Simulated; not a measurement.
# K on the Ta(100) surface

K atoms on one face of a Ta(100) slab of five planes, one for every four atoms of the outermost plane. The atoms were relaxed with PBEsol. Deeper planes are drawn paler.

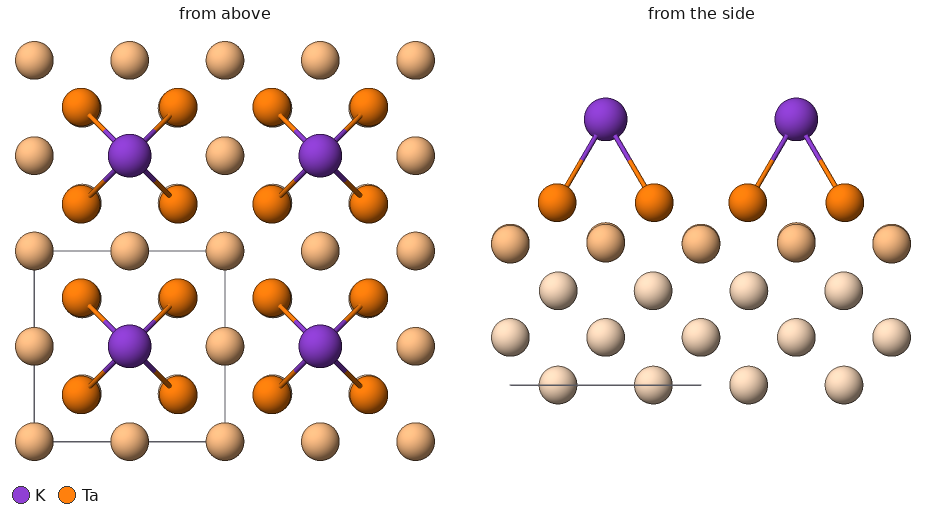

Each K sits in a hollow between four atoms, 2.89 Å above the outermost plane of Ta, with K–Ta distances of 3.75 Å. Whether another site would be lower in energy isn't told by this run.

Run time: 4.4 min on 4 threads of Arm Neoverse V1, shared host (relaxation of atoms and DOS, PBEsol, KTa20, 21 atoms, k-mesh 5×5×1, cutoff 420 eV).
